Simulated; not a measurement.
# CaTaO: what a guessed cell relaxes into, part 2 of 3

Where does this trial cell of CaTaO go when cell and atoms are let free?

DFT PBE, scalar-relativistic, plane waves, PAW. Earlier steps stand in the parts before.

**4. A loose first relaxation**

The input, input.yaml:

```yaml
crystal:
  lattice:
    - [1.9168001, -2.74529307, 0.0]
    - [1.9168001, 2.74529307, 0.0]
    - [0.0, 0.0, 5.00269299]
  atoms:
    - { symbol: Ca, position: [0.5, 0.5, 0.5] }
    - { symbol: Ta, position: [0.0, 0.0, 0.0] }
    - { symbol: O, position: [0.0, 0.0, 0.5] }
basis:
  ecutwfc: 420
kpoints:
  mp_grid: { grid: [6, 6, 4] }
hamiltonian:
  xc: pbe
scf:
  occupations: { method: gaussian, width: 0.1 }
  lower_state_search: "off"
output:
  forces: true
  stress: true
  eigenvalues: true
relax:
  adjacent_minimum: "off"
  f_tol: 0.04
  max_steps: 70
  cell: { stress_tol: 0.4 }
```

Command:

```
> dft run input.yaml --threads 1 --pin off --max-ram 2560MiB --backend cpu --events-out ev --progress --plain --runs-dir out
```

What it wrote:

```text
Warning: RAYON_NUM_THREADS=1 ignored (pool sized by the plan → 1); use --threads N
Engine: dft, x86_64-unknown-linux-gnu
Pseudopotentials: kind: paw
Pseudopotential: Ca, paw, valence charge 10, recommended cutoff 420 eV (normal), Ca.paw
Pseudopotential: Ta, paw, valence charge 13, recommended cutoff 420 eV (normal), Ta.paw
Pseudopotential: O, paw, valence charge 6, recommended cutoff 420 eV (normal), O.paw
Functional definition: PBE
  parameter kappa = 0.804
  parameter beta = 0.06672455060314922
  exchange = pbe_x(kappa = kappa, mu = beta*pi^2/3)
  correlation = pbe_c(beta = beta)
Crystal: 3 atoms, lattice volume = 52.650 Å³
Basis set: ecut = 420 eV, 1039 PW (Γ), exchange–correlation on 48×48×72 points (8 copies of the dense FFT grid, shifted against one another)
Bands: 19, of which v1, the nominal top of the filled ones, is band 15 counted from 1 (14 counted from 0)
Symmetry: 8 space group operations
Space group: Cmmm (ITA 65), of the structure as read, at distance tolerance 3.7e-5 Å
k-points: 39 of 144
Non-local potential: Ca, projectors of the file, l = 0: 3, l = 1: 2, l = 2: 2
Non-local potential: Ta, projectors of the file, l = 0: 3, l = 1: 2, l = 2: 2, l = 3: 1
Non-local potential: O, projectors of the file, l = 0: 2, l = 1: 2, l = 2: 1
PAW form: soft (Blöchl's): semilocal exchange-correlation on the pseudo side does not see the compensation charge
PAW one-centre angular grid: Ca, 110 points (default); XC on 64 Gauss nodes
PAW one-centre angular grid: Ta, 590 points (default); XC on 64 Gauss nodes
PAW one-centre angular grid: O, 110 points (default); XC on 64 Gauss nodes
Initial density: superposition of atomic densities (neutral atoms: chi_scale 0, normalization atom), corrected by the library's trained network
Initial wavefunctions: pseudopotential atomic-orbital guess
Functional: x = pbe(κ = 0.804, μ = 0.2195149727645171), c = pbe(β = 0.06672455060314922)
SCF iter   1: F=—  HF=-12315.107797 eV  |F-HF|=—  |Δ(HF+E_count)|=         —  Δρ=7.86e-3  dr2=4.56e-2  ethr=1.77e-3  ⟨swp⟩=5.8  Hψ=3934  notcnv=0
preconditioner: auto → none  [insulator: Δε(μ)=0.175 eV  Ē_g=12.197 eV  σ=0.100 eV  W_gap=0.78  n_scr=16 (ndim 8)  ℏωp=22.3 eV  f_vac=0.000  D(μ)=0.77/eV (n_scr^D=2)  ε∞_Penn≈4.3]
SCF iter   2: F=—  HF=-12315.098282 eV  |F-HF|=—  |Δ(HF+E_count)|=   9.52e-3  Δρ=3.61e-3  dr2=5.27e-3  ethr=1.57e-4  ⟨swp⟩=1.1  Hψ=1063  notcnv=0
SCF iter   3: F=—  HF=-12315.097722 eV  |F-HF|=—  |Δ(HF+E_count)|=   5.59e-4  Δρ=9.63e-4  dr2=4.58e-4  ethr=1.82e-5  ⟨swp⟩=2.3  Hψ=1030  notcnv=0
SCF iter   4: F=—  HF=-12315.097649 eV  |F-HF|=—  |Δ(HF+E_count)|=   7.37e-5  Δρ=2.65e-4  dr2=1.66e-5  ethr=1.58e-6  ⟨swp⟩=2.0  Hψ=980  notcnv=0
SCF iter   5: F=—  HF=-12315.097683 eV  |F-HF|=—  |Δ(HF+E_count)|=   3.44e-5  Δρ=3.19e-5  dr2=8.19e-7  ethr=5.73e-8  ⟨swp⟩=2.1  Hψ=985  notcnv=0
SCF iter   6: F=-12315.097683 eV  HF=-12315.097683 eV  |F-HF|=2.11e-8  |Δ(HF+E_count)|=   1.40e-7  Δρ=9.33e-6  dr2=4.95e-8  ethr=3.45e-10  ⟨swp⟩=5.6  Hψ=3457  notcnv=0
SCF 1 converged in 6 iterations: F = -12315.097683 eV  dr2 = 4.95e-8
relax step   1: F+E_penalty+E_count = -12315.09768272 eV  Δ(F+E_penalty+E_count) = +0.000e0 eV  max|allowed force component| = 1.315e-31 eV/Å  Δτ_max = 0.0000 Å  P = +7.792 GPa  Ω = 52.650 Å³  (6 SCF iters, dr2 threshold 1.00e-7 eV, accepted)
Crystal: 3 atoms, lattice volume = 52.134 Å³
Basis set: ecut = 420 eV, 1015 PW (Γ), exchange–correlation on 48×48×72 points (8 copies of the dense FFT grid, shifted against one another)
Initial density: handed on by an earlier stage of this run
Initial wavefunctions: those handed on with the density
iter 1 solved again at ethr=4.40e-4 eV; its pass at ethr=3.10e-3 eV (dr2=1.28e-1 eV) is discarded
SCF iter   1: F=—  HF=-12316.119125 eV  |F-HF|=—  |Δ(HF+E_count)|=         —  Δρ=1.47e-2  dr2=1.28e-1  ethr=4.40e-4  ⟨swp⟩=1.0  Hψ=4601  notcnv=0
preconditioner: auto → Kerker (q_TF=auto, 2.474 Å⁻¹)  [metal: Δε(μ)=0.035 eV  Ē_g=12.362 eV  σ=0.100 eV  W_gap=0.20  n_scr=16 (ndim 8)  ℏωp=22.4 eV  f_vac=0.000  D(μ)=2.08/eV (n_scr^D=18)]
SCF iter   2: F=—  HF=-12316.096046 eV  |F-HF|=—  |Δ(HF+E_count)|=   2.31e-2  Δρ=5.25e-3  dr2=1.01e-2  ethr=4.40e-4  ⟨swp⟩=2.0  Hψ=1131  notcnv=0
SCF iter   3: F=—  HF=-12316.093960 eV  |F-HF|=—  |Δ(HF+E_count)|=   2.09e-3  Δρ=2.39e-3  dr2=3.54e-3  ethr=3.50e-5  ⟨swp⟩=2.0  Hψ=1098  notcnv=0
SCF iter   4: F=—  HF=-12316.093109 eV  |F-HF|=—  |Δ(HF+E_count)|=   8.51e-4  Δρ=5.19e-4  dr2=1.50e-4  ethr=1.22e-5  ⟨swp⟩=2.7  Hψ=1203  notcnv=0
SCF iter   5: F=—  HF=-12316.093075 eV  |F-HF|=—  |Δ(HF+E_count)|=   3.36e-5  Δρ=1.10e-4  dr2=4.84e-6  ethr=5.17e-7  ⟨swp⟩=2.5  Hψ=1111  notcnv=0
SCF iter   6: F=-12316.093076 eV  HF=-12316.093076 eV  |F-HF|=4.74e-8  |Δ(HF+E_count)|=   1.08e-6  Δρ=2.30e-5  dr2=2.41e-7  ethr=1.03e-9  ⟨swp⟩=4.2  Hψ=3409  notcnv=0
SCF 2 converged in 6 iterations: F = -12316.093076 eV  dr2 = 2.41e-7
relax step   2: F+E_penalty+E_count = -12316.09307640 eV  Δ(F+E_penalty+E_count) = -9.954e-1 eV  max|allowed force component| = 1.881e-28 eV/Å  Δτ_max = 0.0000 Å  P = +0.430 GPa  Ω = 52.134 Å³  energy of the carried Pulay correction = +3.002e-4 eV  (6 SCF iters, dr2 threshold 3.00e-7 eV, accepted)
Crystal: 3 atoms, lattice volume = 48.940 Å³
Basis set: ecut = 420 eV, 965 PW (Γ), exchange–correlation on 48×48×72 points (8 copies of the dense FFT grid, shifted against one another)
iter 1 solved again at ethr=3.78e-4 eV; its pass at ethr=3.10e-3 eV (dr2=1.10e-1 eV) is discarded
SCF iter   1: F=—  HF=-12316.930618 eV  |F-HF|=—  |Δ(HF+E_count)|=         —  Δρ=1.42e-2  dr2=1.10e-1  ethr=3.78e-4  ⟨swp⟩=1.0  Hψ=4925  notcnv=0
preconditioner: auto → Kerker (q_TF=auto, 2.500 Å⁻¹)  [metal: Δε(μ)=0.036 eV  Ē_g=12.865 eV  σ=0.100 eV  W_gap=0.20  n_scr=16 (ndim 8)  ℏωp=23.1 eV  f_vac=0.000  D(μ)=2.46/eV (n_scr^D=24)]
SCF iter   2: F=—  HF=-12316.910916 eV  |F-HF|=—  |Δ(HF+E_count)|=   1.97e-2  Δρ=5.81e-3  dr2=9.83e-3  ethr=3.78e-4  ⟨swp⟩=2.0  Hψ=1098  notcnv=0
SCF iter   3: F=—  HF=-12316.909257 eV  |F-HF|=—  |Δ(HF+E_count)|=   1.66e-3  Δρ=2.84e-3  dr2=4.34e-3  ethr=3.39e-5  ⟨swp⟩=1.3  Hψ=1070  notcnv=0
SCF iter   4: F=—  HF=-12316.908245 eV  |F-HF|=—  |Δ(HF+E_count)|=   1.01e-3  Δρ=5.21e-4  dr2=1.83e-4  ethr=1.50e-5  ⟨swp⟩=2.4  Hψ=1025  notcnv=0
SCF iter   5: F=—  HF=-12316.908144 eV  |F-HF|=—  |Δ(HF+E_count)|=   1.01e-4  Δρ=1.31e-4  dr2=1.18e-5  ethr=6.31e-7  ⟨swp⟩=2.5  Hψ=981  notcnv=0
SCF iter   6: F=—  HF=-12316.908143 eV  |F-HF|=—  |Δ(HF+E_count)|=   1.36e-6  Δρ=3.75e-5  dr2=1.12e-6  ethr=4.06e-8  ⟨swp⟩=2.0  Hψ=853  notcnv=0
SCF iter   7: F=-12316.908143 eV  HF=-12316.908143 eV  |F-HF|=6.80e-10  |Δ(HF+E_count)|=   4.52e-8  Δρ=8.32e-6  dr2=3.46e-8  ethr=1.03e-9  ⟨swp⟩=5.9  Hψ=3370  notcnv=0
SCF 3 converged in 7 iterations: F = -12316.908143 eV  dr2 = 3.46e-8
relax step   3: F+E_penalty+E_count = -12316.90814280 eV  Δ(F+E_penalty+E_count) = -8.151e-1 eV  max|allowed force component| = 8.098e-30 eV/Å  Δτ_max = 0.0000 Å  P = +0.669 GPa  Ω = 48.940 Å³  energy of the carried Pulay correction = +4.519e-3 eV  (7 SCF iters, dr2 threshold 3.00e-7 eV, accepted)
[... from here on, the SCF cycles and remarks between the steps are left out ...]
relax step   4: F+E_penalty+E_count = -12317.42222859 eV  Δ(F+E_penalty+E_count) = -5.141e-1 eV  max|allowed force component| = 8.643e-30 eV/Å  Δτ_max = 0.0000 Å  P = +3.152 GPa  Ω = 46.637 Å³  energy of the carried Pulay correction = +7.560e-3 eV  (6 SCF iters, dr2 threshold 3.00e-7 eV, accepted)
relax step   5: F+E_penalty+E_count = -12317.62823157 eV  Δ(F+E_penalty+E_count) = -2.060e-1 eV  max|allowed force component| = 8.415e-30 eV/Å  Δτ_max = 0.0000 Å  P = +1.401 GPa  Ω = 46.948 Å³  energy of the carried Pulay correction = +6.567e-3 eV  (7 SCF iters, dr2 threshold 3.00e-7 eV, accepted)
relax step   6: F+E_penalty+E_count = -12317.68357949 eV  Δ(F+E_penalty+E_count) = -5.535e-2 eV  max|allowed force component| = 3.944e-31 eV/Å  Δτ_max = 0.0000 Å  P = +1.586 GPa  Ω = 47.356 Å³  energy of the carried Pulay correction = +5.416e-3 eV  (7 SCF iters, dr2 threshold 3.00e-7 eV, accepted)
relax step   7: F+E_penalty+E_count = -12317.68600925 eV  Δ(F+E_penalty+E_count) = -2.430e-3 eV  max|allowed force component| = 2.630e-31 eV/Å  Δτ_max = 0.0000 Å  P = -0.370 GPa  Ω = 47.860 Å³  energy of the carried Pulay correction = +4.643e-3 eV  (6 SCF iters, dr2 threshold 3.00e-7 eV, accepted)
relax step   8: F+E_penalty+E_count = -12317.68634345 eV  Δ(F+E_penalty+E_count) = -3.342e-4 eV  max|allowed force component| = 1.052e-30 eV/Å  Δτ_max = 0.0000 Å  P = +0.004 GPa  Ω = 47.747 Å³  energy of the carried Pulay correction = +4.826e-3 eV  (4 SCF iters, dr2 threshold 3.00e-7 eV, accepted)
relax step   9: F+E_penalty+E_count = -12317.76225035 eV  Δ(F+E_penalty+E_count) = -7.591e-2 eV  max|allowed force component| = 5.259e-31 eV/Å  Δτ_max = 0.0000 Å  P = +1.475 GPa  Ω = 47.747 Å³  stress off target by 4.15e0 GPa  SCF on the basis re-selected at this cell (its energy is not comparable with the rows above)  (7 SCF iters)
relax step  10: F+E_penalty+E_count = -12317.77429515 eV  Δ(F+E_penalty+E_count) = -1.204e-2 eV  max|allowed force component| = 1.007e-29 eV/Å  Δτ_max = 0.0000 Å  P = +0.340 GPa  Ω = 48.396 Å³  energy of the carried Pulay correction = -1.119e-3 eV  (6 SCF iters, dr2 threshold 3.00e-7 eV, accepted)
relax step  11: F+E_penalty+E_count = -12317.77498038 eV  Δ(F+E_penalty+E_count) = -6.852e-4 eV  max|allowed force component| = 5.259e-31 eV/Å  Δτ_max = 0.0000 Å  P = -0.004 GPa  Ω = 48.610 Å³  energy of the carried Pulay correction = -1.484e-3 eV  (5 SCF iters, dr2 threshold 3.00e-7 eV, accepted)
iter 1 solved again at ethr=2.09e-6 eV; its pass at ethr=3.10e-3 eV (dr2=6.07e-4 eV) is discarded
SCF iter   1: F=—  HF=-12317.776940 eV  |F-HF|=—  |Δ(HF+E_count)|=         —  Δρ=2.35e-4  dr2=2.28e-6  ethr=2.09e-6  ⟨swp⟩=2.3  Hψ=5609  notcnv=0
eigensolver tolerance schedule: the retry pair's looser diagonalisation over-reported the residual by 264.82 of it (diagonalisation noise at 0.22 of the residual, at the tolerance the schedule requests for it); recorded, not acted on — ethr = c·dr2/N_el stays at c = 1.0e-1
preconditioner: auto → Kerker (q_TF=auto, 2.503 Å⁻¹)  [metal: Δε(μ)=0.072 eV  Ē_g=13.650 eV  σ=0.100 eV  W_gap=0.39  n_scr=14 (ndim 8)  ℏωp=23.2 eV  f_vac=0.000  D(μ)=1.91/eV (n_scr^D=18)]
SCF iter   2: F=—  HF=-12317.777036 eV  |F-HF|=—  |Δ(HF+E_count)|=   9.51e-5  Δρ=1.18e-4  dr2=7.08e-7  ethr=7.88e-9  ⟨swp⟩=2.1  Hψ=1277  notcnv=0
SCF iter   3: F=—  HF=-12317.777051 eV  |F-HF|=—  |Δ(HF+E_count)|=   1.55e-5  Δρ=4.24e-5  dr2=8.95e-8  ethr=2.44e-9  ⟨swp⟩=2.0  Hψ=844  notcnv=0
SCF iter   4: F=—  HF=-12317.777053 eV  |F-HF|=—  |Δ(HF+E_count)|=   2.00e-6  Δρ=2.96e-6  dr2=5.74e-9  ethr=3.09e-10  ⟨swp⟩=2.0  Hψ=1013  notcnv=0
SCF iter   5: F=-12317.777053 eV  HF=-12317.777053 eV  |F-HF|=4.46e-10  |Δ(HF+E_count)|=   3.10e-9  Δρ=1.03e-6  dr2=1.08e-9  ethr=6.62e-12  ⟨swp⟩=4.2  Hψ=2475  notcnv=0
SCF 12 converged in 5 iterations: F = -12317.777053 eV  dr2 = 1.08e-9
relax step  12: F+E_penalty+E_count = -12317.77705310 eV  Δ(F+E_penalty+E_count) = -2.073e-3 eV  max|allowed force component| = 9.203e-30 eV/Å  Δτ_max = 0.0000 Å  P = +0.062 GPa  Ω = 48.610 Å³  stress off target by 1.36e-1 GPa  SCF on the basis re-selected at this cell (its energy is not comparable with the rows above)  (5 SCF iters)
basis re-selected at this cell: Δ(F+E_penalty+E_count) = -2.073e-3 eV, ΔP = +0.066 GPa vs the last step (what re-selecting the basis moved, of the pressure what is left beyond the Pulay correction that the steps carried, after the strain that the cell walked since its last selection, with what the two solves' SCF thresholds leave and, on support functions, any second-order correction that the steps lacked; it is no measure of the basis error at this ecutwfc). This SCF's stress stands 1.36e-1 GPa from its target on what of the cell is left free (relax.cell.stress_tol is 4.00e-1 GPa) and its largest allowed force component is 9.20e-30 eV/Å (relax.f_tol is 4.00e-2 eV/Å): within both
SCF converged after 5 iterations
Free energy (F): -12317.777053 eV
Harris-Foulkes:  -12317.777053 eV  (|F-HF|=4.46e-10)
Internal energy: -12317.767506 eV  (E = F + TS)
E sigma→0 (E₀):  -12317.772280 eV
Entropy (-TS):   -0.009547 eV (-3.182 meV/atom)
Fermi energy:    13.353242 eV
--- Per-component energies (eV) ---
  E_band       = -255.173348
  E_kinetic    = 821.332648
  E_local      = -1633.764733  (includes V_loc(G=0)·N_el)
  E_nonlocal   = 125.683723
  E_hartree    = 556.972964
  E_xc         = -429.811884
  E_vxc        = -469.934191  (∫ρ·V_xc dr)
  E_paw        = -9412.611113  (= ΣΔE_a)
  E_vpaw       = -212.439838  (= ΣTr[D̂ρ^β])
  E_aug_tail   = 0.002630  (compensation charges beyond the density's cutoff)
  E_ewald      = -2345.571742
  E_smearing   = -0.009547  (= −TS)
  E_closure    = 0.000000  (closes the sum)
  Σ components = -12317.777053   (vs F -12317.777053, Δ=0.00e0)
--- Forces (eV/Å), atoms counted from 1 ---
  atom   1  Ca    -0.00000000     0.00000000     0.00000000
  atom   2  Ta     0.00000000     0.00000000     0.00000000
  atom   3  O      0.00000000     0.00000000     0.00000000
  max |Σ_I F_I| component: 1.03e-29 eV/Å
--- Stress (GPa, compression-positive) ---
        0.135859       0.000000       0.000000
        0.000000       0.054085       0.000000
        0.000000       0.000000      -0.003393
  P = ⅓ Tr σ = 0.0622 GPa (0.622 kbar)
--- Band table (eV; the first three rows and the last of 39) ---
  k-point 0: bands = ["-55.2263", "-26.8192", "-22.0360", "-21.5119", "-21.5117", "-7.8751", "-7.8745", "-7.8178", "-7.4549", "7.7642", "8.2956", "8.2967", "8.3414", "11.2775", "13.7671", "13.7709", "15.3418", "16.3671", "16.8430"]
  k-point 1: bands = ["-55.2261", "-26.8211", "-22.0667", "-21.5104", "-21.5102", "-7.8782", "-7.8775", "-7.8660", "-7.0829", "6.2023", "7.9958", "7.9968", "8.8795", "11.5635", "14.6724", "14.6757", "15.4930", "15.5619", "16.2543"]
  k-point 2: bands = ["-55.2260", "-26.8230", "-22.0970", "-21.5089", "-21.5087", "-7.9039", "-7.8812", "-7.8805", "-6.6839", "4.9636", "7.7427", "7.7438", "9.4057", "11.9543", "14.7409", "15.2495", "15.6702", "16.0229", "16.0243"]
  k-point 38: bands = ["-55.2174", "-26.7456", "-22.0818", "-21.6286", "-21.6286", "-8.2118", "-8.2115", "-7.8003", "-6.6067", "5.2243", "7.0923", "7.0947", "11.7505", "13.7724", "13.7764", "14.8979", "14.8980", "16.8595", "18.0410"]
--- Relaxed structure (10 steps of the walk, 10 accepted, 2 SCFs on fresh bases) ---
  F+E_penalty+E_count = -12317.77705310 eV   max|allowed force component| = 9.203e-30 eV/Å   (the final SCF, on the basis selected at the relaxed cell)
  cell:  # Å, volume = 48.6097 Å³
    - [2.4118180905275017, -2.4130741022788365, 0.0]
    - [2.4118180905275017, 2.4130741022788365, 0.0]
    - [0.0, 0.0, 4.176167140472763]
  atoms:
    - { symbol: Ca, position: [0.5, 0.5, 0.5] }
    - { symbol: Ta, position: [-8.503854069812699e-37, -8.503854069812699e-37, 0.0] }
    - { symbol: O, position: [2.878227531321221e-36, 2.878227531321221e-36, 0.5] }
```

Run time: 28 s. Hardware: 1 thread of Intel Xeon Platinum 8259CL at 2.50GHz (Skylake/Cascade Lake), shared host; peak memory 0.42 GiB.

Relaxation path:

| step | E - E(step 1) (eV/cell) | largest force component (eV/Å) | pressure (GPa) | volume (Å³) |
| --- | --- | --- | --- | --- |
| 1 | 0.0000 | 0.0000 | 7.79 | 52.65 |
| 2 | -0.9954 | 0.0000 | 0.43 | 52.13 |
| 3 | -1.8105 | 0.0000 | 0.67 | 48.94 |
| 4 | -2.3245 | 0.0000 | 3.15 | 46.64 |
| 5 | -2.5305 | 0.0000 | 1.40 | 46.95 |
| 6 | -2.5859 | 0.0000 | 1.59 | 47.36 |
| 7 | -2.5883 | 0.0000 | -0.37 | 47.86 |
| 8 | -2.5887 | 0.0000 | 0.00 | 47.75 |
| 9 | -2.6646 | 0.0000 | 1.47 | 47.75 |
| 10 | -2.6766 | 0.0000 | 0.34 | 48.40 |
| 11 | -2.6773 | 0.0000 | 0.00 | 48.61 |
| 12 | -2.6794 | 0.0000 | 0.06 | 48.61 |

Step 1 is the start. Steps 9, 12 each repeat the geometry before them on a plane-wave basis chosen anew, so the energy can jump there without any move.

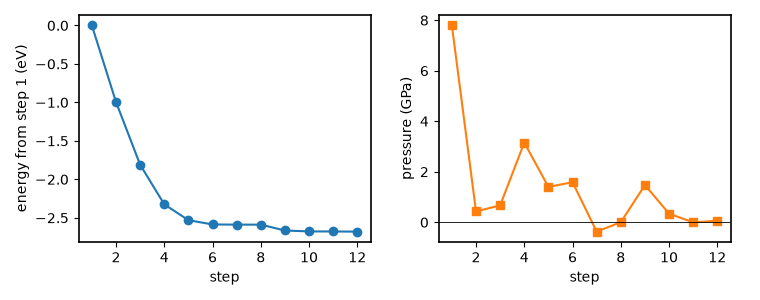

Energy and pressure along the relaxation.

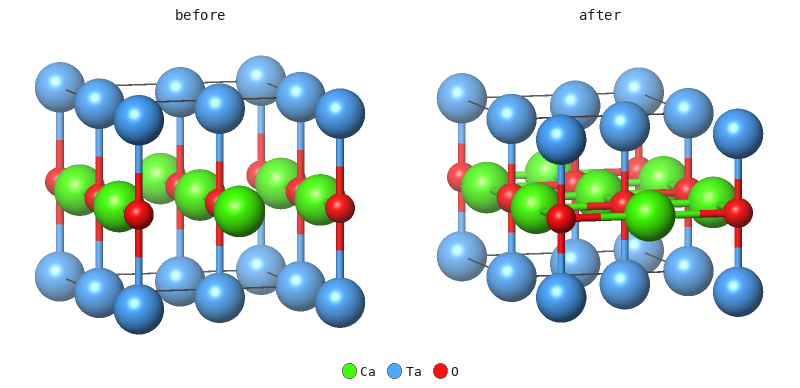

Before and after, at one scale.

Lengths and angles in the start's conventional setting:

|  | before | after | change |
| --- | --- | --- | --- |
| a (Å) | 3.834 | 4.824 | +25.8 % |
| b (Å) | 5.491 | 4.826 | -12.1 % |
| c (Å) | 5.003 | 4.176 | -16.5 % |
| volume (Å³/atom) | 17.55 | 16.20 | -7.7 % |
| shortest distance (Å) | 1.917 | 2.088 | +8.9 % |
| space group (0.01 Å) | Cmmm | P4/mmm | changed |

The run keeps the 8 symmetry operations of the start, so it could not have lowered the symmetry.

**5. Spin check on a coarse mesh**

The input, input.yaml:

```yaml
crystal:
  lattice:
    - [3.4117141036, 0.0, 0.0]
    - [0.0, 3.4117141036, 0.0]
    - [0.0, 0.0, 4.1761671405]
  atoms:
    - { symbol: Ca, position: [0.5, 0.5, 0.5] }
    - { symbol: Ta, position: [0.0, 0.0, 0.0], spin: 1.0 }
    - { symbol: O, position: [0.0, 0.0, 0.5] }
basis:
  ecutwfc: 420
kpoints:
  mp_grid: { grid: [6, 6, 4] }
hamiltonian:
  xc: pbe
scf:
  occupations: { method: gaussian, width: 0.1 }
  lower_state_search: "off"
output:
  forces: true
  stress: true
  eigenvalues: true
  populations: true
magnetization:
  spin_polarized: true
```

Command:

```
> dft run input.yaml --threads 1 --pin off --max-ram 2560MiB --backend cpu --events-out ev --progress --plain --runs-dir out
```

What it wrote, shortened:

```text
[...]
SCF converged after 15 iterations
Magnetization: 0.0000 μB (14.5000 up, 14.5000 down)
Absolute magnetization: 0.0000 μB (∫|ρ↑−ρ↓|, with the PAW one-centre terms)
Spin contamination: 0.0000 ħ² per cell (⟨S²⟩ above its minimum at these occupations)
Per-site moments (μB) at R_I (Å): [(1.899133948546519e-7, 0.9951340484767043), (2.600263544582862e-6, 0.8613344727281249), (-8.688801633358018e-8, 0.8613344727281249)]
[...]
--- Band table (eV; the first three rows and the last of 60) ---
  k-point 0 ↑: bands = ["-55.2263", "-26.8193", "-22.0360", "-21.5118", "-21.5118", "-7.8749", "-7.8749", "-7.8178", "-7.4549", "7.7641", "8.2961", "8.2961", "8.3414", "11.2776", "13.7690", "13.7690", "15.3418", "16.3670", "16.8430"]
[...]
--- Löwdin populations: 3 sites ---
  site symbol       q [e]    m [muB]
     0     Ca      8.5252    -0.0000
     1     Ta     12.9962     0.0000
     2      O      6.8679    -0.0000
  spilling = 0.021062 (of n_electrons = 29.000000)
```

Run time: 5.4 s. Hardware: 1 thread of Intel Xeon Platinum 8259CL at 2.50GHz (Skylake/Cascade Lake), shared host; peak memory 0.39 GiB.

By site:

| atom | Löwdin electrons |
| --- | --- |
| Ca1 | 8.53 |
| Ta2 | 13.00 |
| O3 | 6.87 |

The Löwdin counts miss 0.61 of the 29 electrons, which the atomic orbitals do not span, so they are no charges.

The same cell is solved with trial moments on Ta. The largest site moment that stays is 0.00 μB and the cell's total 0.00 μB. The workflow keeps spin only above 0.25 μB on a site, so the next run goes without spin.

[end of part 2 of 3]
